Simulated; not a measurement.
# A Ge vacancy in chalcopyrite ZnGeP2, 63 atoms, charge −4

How high is the barrier for this jump? The start is relaxed, a band joins it to the far end, and PBEsol and HSE06 are the levels used.

Method: density functional theory, PAW datasets, plane waves.

## Step 1: The system as built

63 atoms (16 Zn, 15 Ge, 32 P); a = 10.848 Å, b = 10.848 Å, c = 10.709 Å, α = 90.00°, β = 90.00°, γ = 90.00°. All atoms were shaken off their sites by about 0.02 Å along each axis. Defect site 1: (0.500, 0.500, 0.500).

Steps to follow: (2) PBEsol relaxation at the single k point (¼, ¼, ¼), on 1 × NVIDIA GB200 with 8 threads of Arm Neoverse-V2; (3) HSE06 single point at the single k point (¼, ¼, ¼), on 1 × NVIDIA GB200 with 8 threads of Arm Neoverse-V2; (4) PBEsol band at the single k point (¼, ¼, ¼), on 1 × NVIDIA GB200 with 8 threads of Arm Neoverse-V2; (5) HSE06 single point at the single k point (¼, ¼, ¼), on 1 × NVIDIA GB200 with 8 threads of Arm Neoverse-V2.

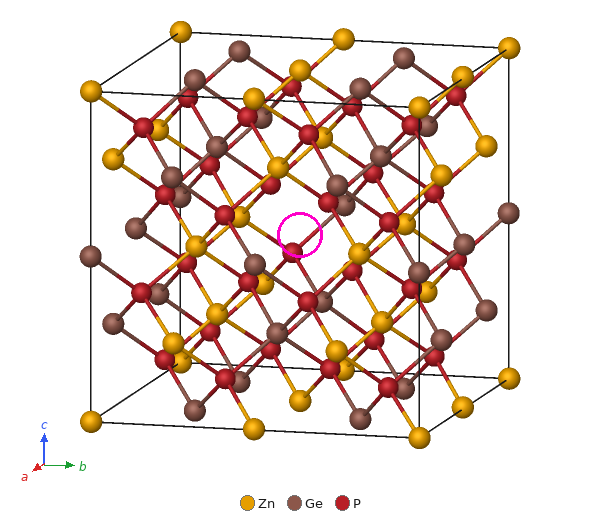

Start, viewed slightly off an axis; zinc amber, germanium brown, phosphorus red. Rings mark the defect. Atoms on faces are repeated.

## Step 2: PBEsol relaxation in the fixed cell

Contents of in.yaml:

```yaml
crystal:
  lattice:
    - [10.848265, -0.000089, -0.000031]
    - [-0.000089, 10.848265, -0.000031]
    - [-0.000030, -0.000030, 10.708528]
  atoms:
    - { symbol: Zn, position: [0.000434, 0.001543, 0.000369] }
    - { symbol: Zn, position: [0.999828, 0.497226, 0.002210] }
    - { symbol: Zn, position: [0.498548, 0.996234, 0.002664] }
    - { symbol: Zn, position: [0.498950, 0.501259, 0.997810] }
    - { symbol: Zn, position: [0.998391, 0.251671, 0.249647] }
    - { symbol: Zn, position: [0.999826, 0.749149, 0.250342] }
    - { symbol: Zn, position: [0.500268, 0.248780, 0.248232] }
    - { symbol: Zn, position: [0.501401, 0.751487, 0.248885] }
    - { symbol: Zn, position: [0.248082, 0.999810, 0.748057] }
    - { symbol: Zn, position: [0.248140, 0.499265, 0.749078] }
    - { symbol: Zn, position: [0.752237, 0.001030, 0.750300] }
    - { symbol: Zn, position: [0.749453, 0.502501, 0.748744] }
    - { symbol: Zn, position: [0.248185, 0.246745, 0.497272] }
    - { symbol: Zn, position: [0.249434, 0.752213, 0.500172] }
    - { symbol: Zn, position: [0.749300, 0.253379, 0.498382] }
    - { symbol: Zn, position: [0.750921, 0.750022, 0.500680] }
    - { symbol: Ge, position: [0.999473, 0.999690, 0.500419] }
    - { symbol: Ge, position: [0.999916, 0.499975, 0.500101] }
    - { symbol: Ge, position: [0.500418, 0.001233, 0.495756] }
    - { symbol: Ge, position: [0.249834, 0.000905, 0.251446] }
    - { symbol: Ge, position: [0.250742, 0.499794, 0.253169] }
    - { symbol: Ge, position: [0.751431, 0.000806, 0.252080] }
    - { symbol: Ge, position: [0.748622, 0.499516, 0.247146] }
    - { symbol: Ge, position: [0.253044, 0.248757, 0.998758] }
    - { symbol: Ge, position: [0.249634, 0.748875, 0.002196] }
    - { symbol: Ge, position: [0.748700, 0.248396, 0.001084] }
    - { symbol: Ge, position: [0.749102, 0.752659, 0.000146] }
    - { symbol: Ge, position: [0.998091, 0.247091, 0.751918] }
    - { symbol: Ge, position: [0.001099, 0.751349, 0.752218] }
    - { symbol: Ge, position: [0.499842, 0.247764, 0.754424] }
    - { symbol: Ge, position: [0.500861, 0.747485, 0.750730] }
    - { symbol: P, position: [0.129699, 0.126328, 0.123938] }
    - { symbol: P, position: [0.128419, 0.625228, 0.122459] }
    - { symbol: P, position: [0.623566, 0.122897, 0.126527] }
    - { symbol: P, position: [0.625871, 0.627525, 0.124481] }
    - { symbol: P, position: [0.127564, 0.124294, 0.626571] }
    - { symbol: P, position: [0.124959, 0.620615, 0.626336] }
    - { symbol: P, position: [0.622232, 0.123639, 0.625693] }
    - { symbol: P, position: [0.628209, 0.622203, 0.628025] }
    - { symbol: P, position: [0.372129, 0.376377, 0.125796] }
    - { symbol: P, position: [0.374430, 0.875576, 0.128829] }
    - { symbol: P, position: [0.874285, 0.375654, 0.126032] }
    - { symbol: P, position: [0.876435, 0.872338, 0.124619] }
    - { symbol: P, position: [0.377638, 0.122660, 0.375874] }
    - { symbol: P, position: [0.377924, 0.626639, 0.376625] }
    - { symbol: P, position: [0.878646, 0.121648, 0.374679] }
    - { symbol: P, position: [0.874526, 0.627339, 0.371582] }
    - { symbol: P, position: [0.125318, 0.376026, 0.372790] }
    - { symbol: P, position: [0.123110, 0.875000, 0.375558] }
    - { symbol: P, position: [0.626091, 0.378374, 0.375041] }
    - { symbol: P, position: [0.623378, 0.875074, 0.378562] }
    - { symbol: P, position: [0.125084, 0.372165, 0.876051] }
    - { symbol: P, position: [0.122218, 0.873080, 0.872173] }
    - { symbol: P, position: [0.625175, 0.374885, 0.874185] }
    - { symbol: P, position: [0.624446, 0.875342, 0.873227] }
    - { symbol: P, position: [0.378219, 0.377895, 0.625477] }
    - { symbol: P, position: [0.376337, 0.874835, 0.623735] }
    - { symbol: P, position: [0.878059, 0.375159, 0.621594] }
    - { symbol: P, position: [0.875840, 0.875083, 0.624512] }
    - { symbol: P, position: [0.373879, 0.125183, 0.874999] }
    - { symbol: P, position: [0.377705, 0.626300, 0.874852] }
    - { symbol: P, position: [0.874401, 0.126372, 0.873942] }
    - { symbol: P, position: [0.875475, 0.630275, 0.877736] }
  symmetry: { detect: false }
kpoints:
  mp_grid: { grid: [1, 1, 1], shift: [0.25, 0.25, 0.25] }
hamiltonian:
  xc: pbesol
total_charge: -4
scf:
  occupations: { method: fermi_dirac, width: 0.01 }
relax:
  f_tol: 0.03
  max_steps: 80
  escape_saddle: false
  adjacent_minimum: "off"
output:
  forces: true
  eigenvalues: true
  populations: true
  charged_corrections: { epsilon: 11 }
```

The run is started by

```console
dft run in.yaml --threads 8 --pin off --max-ram 118750MiB --runs-dir r --events-out ev --progress --plain --backend cuda --devices 0, --max-vram 170GiB
```

The log of this run was not kept. Its report gave:

```
                           item             value
                    plane waves             24611
                       k points                 1
                          bands               346
                      electrons               566
SCF iterations of the last step                 7
               free energy (eV)      -139958.2812
        E at zero smearing (eV)      -139958.2812
              Fermi energy (eV)             8.016
           largest force (eV/Å)  0.028 on atom 31
             monopole term (eV)             2.751
```

It took 4.3 s on 1 × NVIDIA GB200 with 8 threads of Arm Neoverse-V2, shared host; peak host memory 2 GiB.

Step by step:

```
accepted step  energy change (eV)  largest force component (eV/Å)  SCF cycles
            1               0.000                           1.628           9
            2              -1.470                           0.621           7
            3              -1.866                           0.186           7
            4              -1.909                           0.074           6
            5              -1.914                           0.020           7
```

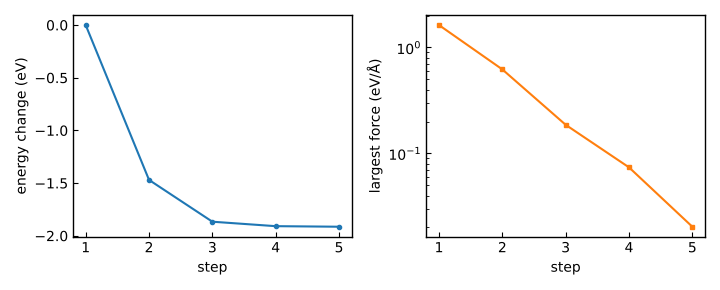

Energy and largest force component along the relaxation.

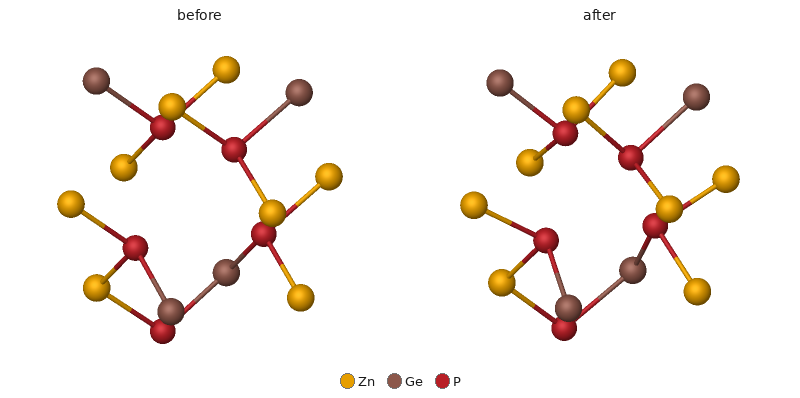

Close-up of the defect before (left) and after (right) the relaxation.

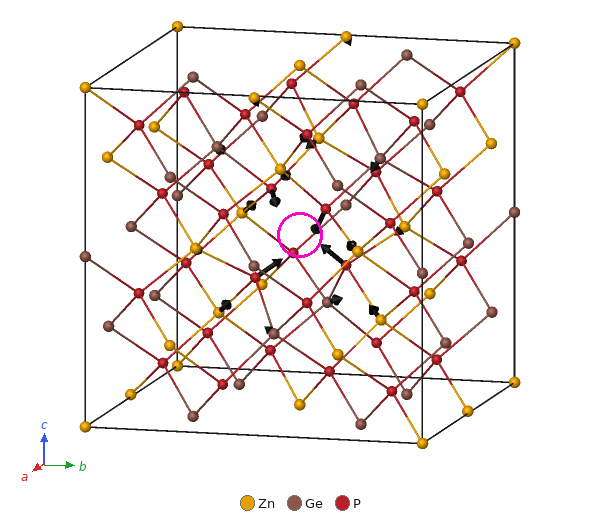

The relaxed cell; black arrows show the larger shifts of the atoms, drawn 3 times longer.

Distances from the vacant site:

```
atom  before (Å)  after (Å)  own shift (Å)
 P39       2.360      1.876          0.494
 P45       2.321      2.008          0.324
 P56       2.303      2.031          0.290
 P50       2.324      2.041          0.308
Zn12       3.797      3.606          0.198
 Zn7       3.834      3.625          0.246
 Zn8       3.831      3.646          0.214
Zn16       3.843      3.651          0.202
```

Top filled level 7.492 eV, lowest empty level 8.540 eV: 1.05 eV apart at the single k point (¼, ¼, ¼).

## Step 3: HSE06 on the final geometry

Contents of in.yaml:

```yaml
crystal:
  lattice:
    - [10.848265, -0.000089, -0.000031]
    - [-0.000089, 10.848265, -0.000031]
    - [-0.000030, -0.000030, 10.708528]
  atoms:
    - { symbol: Zn, position: [0.000409, 0.000522, 0.000551] }
    - { symbol: Zn, position: [0.999809, 0.501077, 0.994510] }
    - { symbol: Zn, position: [0.500551, 0.998456, 0.005562] }
    - { symbol: Zn, position: [0.499511, 0.499562, 0.000049] }
    - { symbol: Zn, position: [0.001935, 0.251358, 0.252759] }
    - { symbol: Zn, position: [0.001368, 0.749581, 0.250169] }
    - { symbol: Zn, position: [0.511901, 0.262594, 0.262056] }
    - { symbol: Zn, position: [0.491729, 0.738435, 0.260146] }
    - { symbol: Zn, position: [0.251315, 0.000266, 0.749873] }
    - { symbol: Zn, position: [0.259510, 0.490558, 0.741578] }
    - { symbol: Zn, position: [0.748171, 0.997073, 0.749416] }
    - { symbol: Zn, position: [0.735934, 0.506823, 0.737058] }
    - { symbol: Zn, position: [0.258963, 0.262444, 0.510372] }
    - { symbol: Zn, position: [0.256184, 0.744609, 0.493167] }
    - { symbol: Zn, position: [0.741198, 0.256503, 0.492606] }
    - { symbol: Zn, position: [0.738746, 0.737131, 0.506553] }
    - { symbol: Ge, position: [0.000309, 0.000239, 0.502052] }
    - { symbol: Ge, position: [0.000566, 0.500619, 0.499069] }
    - { symbol: Ge, position: [0.500889, 0.000303, 0.501082] }
    - { symbol: Ge, position: [0.254253, 0.002674, 0.253473] }
    - { symbol: Ge, position: [0.256719, 0.515310, 0.258974] }
    - { symbol: Ge, position: [0.749196, 0.000745, 0.251577] }
    - { symbol: Ge, position: [0.749308, 0.491313, 0.253561] }
    - { symbol: Ge, position: [0.253809, 0.253192, 0.004039] }
    - { symbol: Ge, position: [0.251385, 0.749522, 0.998233] }
    - { symbol: Ge, position: [0.750515, 0.251688, 0.998671] }
    - { symbol: Ge, position: [0.748475, 0.748985, 0.999574] }
    - { symbol: Ge, position: [0.000874, 0.252450, 0.748623] }
    - { symbol: Ge, position: [0.998366, 0.747990, 0.747865] }
    - { symbol: Ge, position: [0.490319, 0.252209, 0.746556] }
    - { symbol: Ge, position: [0.510102, 0.741201, 0.739643] }
    - { symbol: P, position: [0.127602, 0.125094, 0.126390] }
    - { symbol: P, position: [0.124462, 0.624954, 0.121078] }
    - { symbol: P, position: [0.625660, 0.128247, 0.127358] }
    - { symbol: P, position: [0.627492, 0.622797, 0.127312] }
    - { symbol: P, position: [0.126264, 0.127827, 0.623415] }
    - { symbol: P, position: [0.126058, 0.623812, 0.625136] }
    - { symbol: P, position: [0.623154, 0.126117, 0.626705] }
    - { symbol: P, position: [0.597133, 0.603428, 0.600112] }
    - { symbol: P, position: [0.374619, 0.378505, 0.132155] }
    - { symbol: P, position: [0.374599, 0.871590, 0.128861] }
    - { symbol: P, position: [0.878279, 0.374306, 0.121750] }
    - { symbol: P, position: [0.873074, 0.874885, 0.125227] }
    - { symbol: P, position: [0.377779, 0.129424, 0.377924] }
    - { symbol: P, position: [0.388465, 0.606577, 0.396308] }
    - { symbol: P, position: [0.874074, 0.124934, 0.377401] }
    - { symbol: P, position: [0.874377, 0.623651, 0.373629] }
    - { symbol: P, position: [0.128724, 0.378899, 0.374856] }
    - { symbol: P, position: [0.126158, 0.877340, 0.375570] }
    - { symbol: P, position: [0.618157, 0.400351, 0.391390] }
    - { symbol: P, position: [0.623592, 0.873476, 0.374343] }
    - { symbol: P, position: [0.128202, 0.374260, 0.873535] }
    - { symbol: P, position: [0.123600, 0.873322, 0.873155] }
    - { symbol: P, position: [0.623176, 0.371995, 0.871887] }
    - { symbol: P, position: [0.621550, 0.872637, 0.875797] }
    - { symbol: P, position: [0.399803, 0.388388, 0.613581] }
    - { symbol: P, position: [0.377082, 0.873447, 0.625515] }
    - { symbol: P, position: [0.873400, 0.375323, 0.623268] }
    - { symbol: P, position: [0.871858, 0.869998, 0.620577] }
    - { symbol: P, position: [0.374702, 0.123231, 0.880295] }
    - { symbol: P, position: [0.375863, 0.626112, 0.870836] }
    - { symbol: P, position: [0.874914, 0.125447, 0.872807] }
    - { symbol: P, position: [0.869284, 0.622807, 0.869349] }
  symmetry: { detect: false }
kpoints:
  mp_grid: { grid: [1, 1, 1], shift: [0.25, 0.25, 0.25] }
hamiltonian:
  xc: hse06
total_charge: -4
scf:
  occupations: { method: fermi_dirac, width: 0.01 }
output:
  forces: true
  eigenvalues: true
  populations: true
  charged_corrections: { epsilon: 11 }
  eigenstates: { kpoints: [[0.25, 0.25, 0.25]], e_range: [-6.0, 6.0], localisation: true }
```

The run is started by

```console
dft run in.yaml --threads 8 --pin off --max-ram 118750MiB --runs-dir r --events-out ev --progress --plain --backend cuda --devices 0, --max-vram 170GiB
```

The log of this run was not kept. Its report gave:

```
                   item             value
            plane waves             24611
               k points                 1
                  bands               346
              electrons               566
         SCF iterations                26
   outer exchange loops                 3
       free energy (eV)      -141720.5847
E at zero smearing (eV)      -141720.5847
      Fermi energy (eV)             8.116
   largest force (eV/Å)  0.405 on atom 59
     monopole term (eV)             2.751
```

It took 21 s on 1 × NVIDIA GB200 with 8 threads of Arm Neoverse-V2, shared host; peak host memory 4.1 GiB.

Top filled level 7.229 eV, lowest empty level 9.003 eV: 1.77 eV apart at the single k point (¼, ¼, ¼).

Frontier states and how far they spread:

```
level (eV)  spin  filling  atoms sharing it  main element  its share  largest atom
     -0.42  both     2.00              10.3             P       0.68    P39 (0.27)
     -0.05  both     2.00              13.1             P       0.74    P56 (0.21)
      0.00  both     2.00              11.3             P       0.74    P45 (0.25)
      1.77  both     0.00              56.0             P       0.55             –
      1.84  both     0.00              52.1             P       0.54             –
      1.88  both     0.00              44.8             P       0.53             –
      1.99  both     0.00              49.7             P       0.51             –
      2.14  both     0.00              49.0             P       0.56             –
```

On these atoms HSE06 leaves forces up to 0.41 eV/Å (on P59), as they were relaxed at another level of theory (and may have been on other k points).

## Step 4: Elastic band between the two sites

Edit in.yaml of step 3 so:

```diff
@@ -73,3 +73,3 @@
 hamiltonian:
-  xc: hse06
+  xc: pbesol
 total_charge: -4
@@ -77,7 +77,70 @@
   occupations: { method: fermi_dirac, width: 0.01 }
-output:
-  forces: true
-  eigenvalues: true
-  populations: true
-  charged_corrections: { epsilon: 11 }
-  eigenstates: { kpoints: [[0.25, 0.25, 0.25]], e_range: [-6.0, 6.0], localisation: true }
+neb:
+  images: 5
+  f_tol: 0.06
+  max_iterations: 90
+  relax_end_points: true
+  final_atoms:
+    - { symbol: Zn, position: [0.000409, 0.000522, 0.000551] }
+    - { symbol: Zn, position: [0.999809, 0.501077, 0.994510] }
+    - { symbol: Zn, position: [0.500551, 0.998456, 0.005562] }
+    - { symbol: Zn, position: [0.499511, 0.499562, 0.000049] }
+    - { symbol: Zn, position: [0.001935, 0.251358, 0.252759] }
+    - { symbol: Zn, position: [0.001368, 0.749581, 0.250169] }
+    - { symbol: Zn, position: [0.511901, 0.262594, 0.262056] }
+    - { symbol: Zn, position: [0.491729, 0.738435, 0.260146] }
+    - { symbol: Zn, position: [0.251315, 0.000266, 0.749873] }
+    - { symbol: Zn, position: [0.259510, 0.490558, 0.741578] }
+    - { symbol: Zn, position: [0.748171, 0.997073, 0.749416] }
+    - { symbol: Zn, position: [0.735934, 0.506823, 0.737058] }
+    - { symbol: Zn, position: [0.258963, 0.262444, 0.510372] }
+    - { symbol: Zn, position: [0.256184, 0.744609, 0.493167] }
+    - { symbol: Zn, position: [0.741198, 0.256503, 0.492606] }
+    - { symbol: Zn, position: [0.738746, 0.737131, 0.506553] }
+    - { symbol: Ge, position: [0.000309, 0.000239, 0.502052] }
+    - { symbol: Ge, position: [0.000566, 0.500619, 0.499069] }
+    - { symbol: Ge, position: [0.500889, 0.000303, 0.501082] }
+    - { symbol: Ge, position: [0.254253, 0.002674, 0.253473] }
+    - { symbol: Ge, position: [0.256719, 0.515310, 0.258974] }
+    - { symbol: Ge, position: [0.749196, 0.000745, 0.251577] }
+    - { symbol: Ge, position: [0.500000, 0.500000, 0.500000] }
+    - { symbol: Ge, position: [0.253809, 0.253192, 0.004039] }
+    - { symbol: Ge, position: [0.251385, 0.749522, 0.998233] }
+    - { symbol: Ge, position: [0.750515, 0.251688, 0.998671] }
+    - { symbol: Ge, position: [0.748475, 0.748985, 0.999574] }
+    - { symbol: Ge, position: [0.000874, 0.252450, 0.748623] }
+    - { symbol: Ge, position: [0.998366, 0.747990, 0.747865] }
+    - { symbol: Ge, position: [0.490319, 0.252209, 0.746556] }
+    - { symbol: Ge, position: [0.510102, 0.741201, 0.739643] }
+    - { symbol: P, position: [0.127602, 0.125094, 0.126390] }
+    - { symbol: P, position: [0.124462, 0.624954, 0.121078] }
+    - { symbol: P, position: [0.625660, 0.128247, 0.127358] }
+    - { symbol: P, position: [0.627492, 0.622797, 0.127312] }
+    - { symbol: P, position: [0.126264, 0.127827, 0.623415] }
+    - { symbol: P, position: [0.126058, 0.623812, 0.625136] }
+    - { symbol: P, position: [0.623154, 0.126117, 0.626705] }
+    - { symbol: P, position: [0.597133, 0.603428, 0.600112] }
+    - { symbol: P, position: [0.374619, 0.378505, 0.132155] }
+    - { symbol: P, position: [0.374599, 0.871590, 0.128861] }
+    - { symbol: P, position: [0.878279, 0.374306, 0.121750] }
+    - { symbol: P, position: [0.873074, 0.874885, 0.125227] }
+    - { symbol: P, position: [0.377779, 0.129424, 0.377924] }
+    - { symbol: P, position: [0.388465, 0.606577, 0.396308] }
+    - { symbol: P, position: [0.874074, 0.124934, 0.377401] }
+    - { symbol: P, position: [0.874377, 0.623651, 0.373629] }
+    - { symbol: P, position: [0.128724, 0.378899, 0.374856] }
+    - { symbol: P, position: [0.126158, 0.877340, 0.375570] }
+    - { symbol: P, position: [0.618157, 0.400351, 0.391390] }
+    - { symbol: P, position: [0.623592, 0.873476, 0.374343] }
+    - { symbol: P, position: [0.128202, 0.374260, 0.873535] }
+    - { symbol: P, position: [0.123600, 0.873322, 0.873155] }
+    - { symbol: P, position: [0.623176, 0.371995, 0.871887] }
+    - { symbol: P, position: [0.621550, 0.872637, 0.875797] }
+    - { symbol: P, position: [0.399803, 0.388388, 0.613581] }
+    - { symbol: P, position: [0.377082, 0.873447, 0.625515] }
+    - { symbol: P, position: [0.873400, 0.375323, 0.623268] }
+    - { symbol: P, position: [0.871858, 0.869998, 0.620577] }
+    - { symbol: P, position: [0.374702, 0.123231, 0.880295] }
+    - { symbol: P, position: [0.375863, 0.626112, 0.870836] }
+    - { symbol: P, position: [0.874914, 0.125447, 0.872807] }
+    - { symbol: P, position: [0.869284, 0.622807, 0.869349] }
```

The run is started by

```console
dft run in.yaml --threads 8 --pin off --max-ram 118750MiB --runs-dir r --events-out ev --progress --plain --backend cuda --devices 0, --max-vram 170GiB
```

Only the run's report was kept, not its log:

```
                           item             value
                    plane waves             24611
                       k points                 1
                          bands               346
                      electrons               566
SCF iterations of the last step                 6
               free energy (eV)      -139956.3096
        E at zero smearing (eV)      -139956.3096
              Fermi energy (eV)             7.819
           largest force (eV/Å)  0.009 on atom 50
```

Wall time 82 s (1 × NVIDIA GB200 with 8 threads of Arm Neoverse-V2, shared host); peak host memory 2.9 GiB.

Images of the final band:

```
image  path (Å)  energy (eV)  Ge23: x      y  z (Å)
    0      0.00        0.000    8.133  5.331  2.713
    1      1.17        0.981    7.634  5.508  3.155
    2      2.33        1.796    7.006  6.096  3.803
    3      3.50        1.332    6.333  6.147  4.325
    4      4.66        1.972    6.160  5.992  4.551
    5      5.56        0.827    5.717  5.615  5.041
    6      6.46        0.000    5.447  5.319  5.319
```

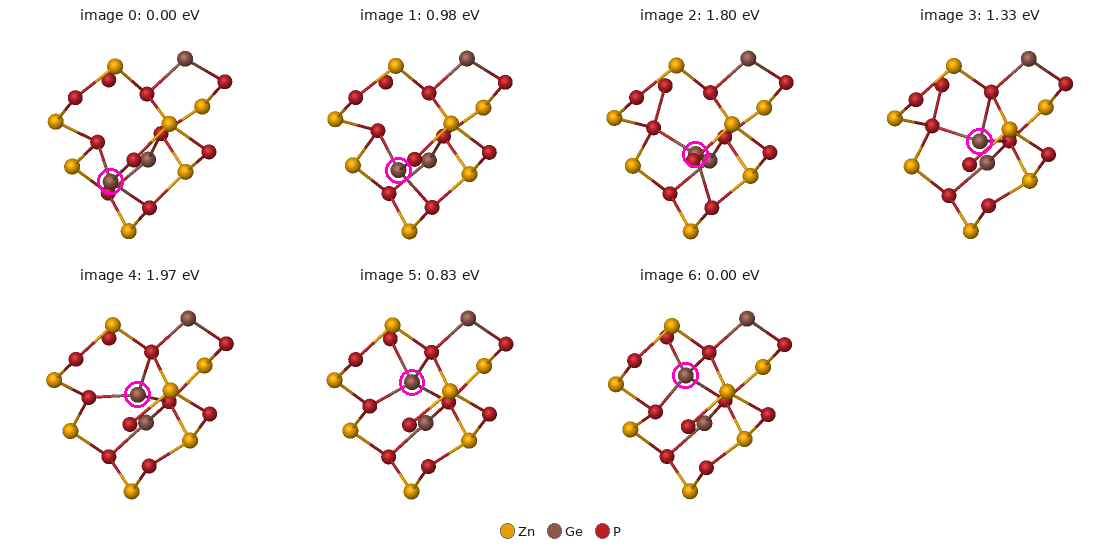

The atoms about the path in each image; Ge23 is ringed.

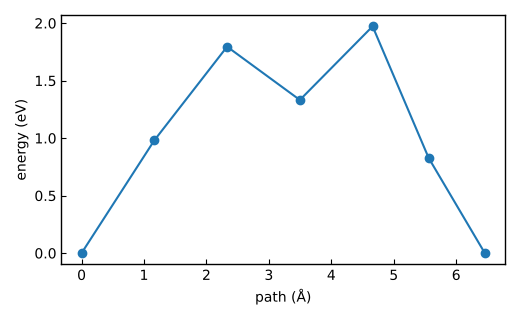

Energy along the path.

At the highest image the nearest atoms to Ge23 are P50 at 2.20 Å, P45 at 2.33 Å, P39 at 2.35 Å, Zn16 at 3.08 Å, Zn8 at 3.12 Å.

The barrier read from these images is 1.97 eV, at the single k point (¼, ¼, ¼) in a cell of 63 atoms.

(Continued in part 2 of 2.)
